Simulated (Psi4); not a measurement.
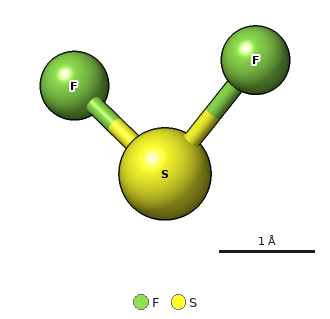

The input geometry (ball-and-stick view, seen at an oblique angle). Bond lengths as drawn: F–S 1.63 Å.

## Single-point calculation, with input and output: SF₂

- system: SF₂ (sulfur difluoride), SMILES FSF
- method: CC3/def2-SVP, RHF (Psi4 1.11)

The run did not end well. The geometry comes from this level: GFN2-xTB.

## The input (f2s_ase.py)
```python
import numpy as np
from ase.calculators.psi4 import Psi4
from ase.io import read

a = read('f2s.xyz')
calc = Psi4(atoms=a, method='cc3', basis='def2-SVP', memory='1600MB', num_threads=1, charge=0, multiplicity=1, label='f2s')
calc.psi4.set_options({'scf_type': 'df', 'freeze_core': True, 'maxiter': 2})
a.calc = calc

print(f'energy: {a.get_potential_energy():.6f} eV')
```

## File f2s.xyz
```
3
F2S
F      0.454740     1.131520     0.375070
S     -0.626960     0.131720    -0.328340
F      0.172220    -1.263230    -0.046730
```

Hardware: 1 thread of Intel Xeon @ 2.50GHz (Skylake/Cascade Lake), 16 GiB of memory available, shared host.

Command:
```bash
python f2s_ase.py
```

## The program's output
```
=> Loading Basis Set <=

    Name: DEF2-SVP
    Role: ORBITAL
    Keyword: BASIS

         ---------------------------------------------------------
                                   SCF
                              RHF Reference
                        1 Threads,   1525 MiB Core
         ---------------------------------------------------------

  ==> Geometry <==

    Molecular point group: c1
    Full point group: C1

    Geometry (in Angstrom), charge = 0, multiplicity = 1:

       Center              X                  Y                   Z               Mass
    ------------   -----------------  -----------------  -----------------  -----------------
         F            0.570991270383     1.107093689395     0.435950984620    18.998403162730
         S           -0.510708729617     0.107293689395    -0.267459015380    31.972071174400
         F            0.288471270383    -1.287656310605     0.014150984620    18.998403162730

  Running in c1 symmetry.

  Rotational constants: A =      0.83267  B =      0.29614  C =      0.21845 [cm^-1]
  Rotational constants: A =  24962.88389  B =   8878.05183  C =   6548.92580 [MHz]
  Nuclear repulsion =  110.880898127985262

  Charge       = 0
  Multiplicity = 1
  Electrons    = 34
  Nalpha       = 17
  Nbeta        = 17

  ==> Algorithm <==

  SCF Algorithm Type is DF.
  DIIS enabled.
  MOM disabled.
  Fractional occupation disabled.
  Guess Type is SAD.
  Energy threshold   = 1.00e-08
  Density threshold  = 1.00e-08
  Integral threshold = 1.00e-12

  ==> Primary Basis <==

  Basis Set: DEF2-SVP
    Blend: DEF2-SVP
    Number of shells: 20
    Number of basis functions: 46
    Number of Cartesian functions: 49
    Spherical Harmonics?: true
    Max angular momentum: 2

   => Loading Basis Set <=

    Name: (DEF2-SVP AUX)
    Role: JKFIT
    Keyword: DF_BASIS_SCF

  ==> Integral Setup <==

  DFHelper Memory: AOs need 0.005 GiB; user supplied 1.118 GiB.
  SCF_SUBTYPE=INCORE selected. In-core MEM_DF algorithm will be used.
  Using in-core AOs.

  ==> MemDFJK: Density-Fitted J/K Matrices <==

    J tasked:                   Yes
    K tasked:                   Yes
    wK tasked:                   No
    Memory [MiB]:              1144
    Algorithm:                 Core
    Schwarz Cutoff:           1E-12
    Mask sparsity (%):       0.2836
    Fitting Condition:        1E-10

   => Auxiliary Basis Set <=

  Basis Set: (DEF2-SVP AUX)
    Blend: DEF2-UNIVERSAL-JKFIT
    Number of shells: 88
    Number of basis functions: 282
    Number of Cartesian functions: 341
    Spherical Harmonics?: true
    Max angular momentum: 4

  Minimum eigenvalue in the overlap matrix is 3.6022264913E-02.
  Reciprocal condition number of the overlap matrix is 1.1916019449E-02.
    Using symmetric orthogonalization.

  ==> Pre-Iterations <==

  SCF Guess: Superposition of Atomic Densities via on-the-fly atomic UHF (no occupation information).

   -------------------------
    Irrep   Nso     Nmo
   -------------------------
     A         46      46
   -------------------------
    Total      46      46
   -------------------------

  ==> Iterations <==

                           Total Energy        Delta E     RMS |[F,P]|

   @DF-RHF iter SAD:  -595.45944487482609   -5.95459e+02   0.00000e+00
   @DF-RHF iter   1:  -595.97920414231191   -5.19759e-01   7.76090e-03 DIIS/ADIIS
   @DF-RHF iter   2:  -596.01996724276444   -4.07631e-02   4.09122e-03 DIIS/ADIIS

PsiException: Could not converge SCF iterations in 2 iterations.

  Failed to converge.
```

## Standard output
```
Traceback (most recent call last):
  [frames left out]
psi4.driver.p4util.exceptions.SCFConvergenceError: Could not converge SCF iterations in 2 iterations.
```

## What the run reported

| quantity | value |
| --- | --- |
| outcome | not converged |
| wall time | 2.6 s |
| peak memory | 0.2 GiB |

Some settings of this run were drawn to be unusual or wrong (maxiter set to 2). The run did not converge: “psi4.driver.p4util.exceptions.SCFConvergenceError: Could not converge SCF iterations in 2 iterations.” Its last values are not results.
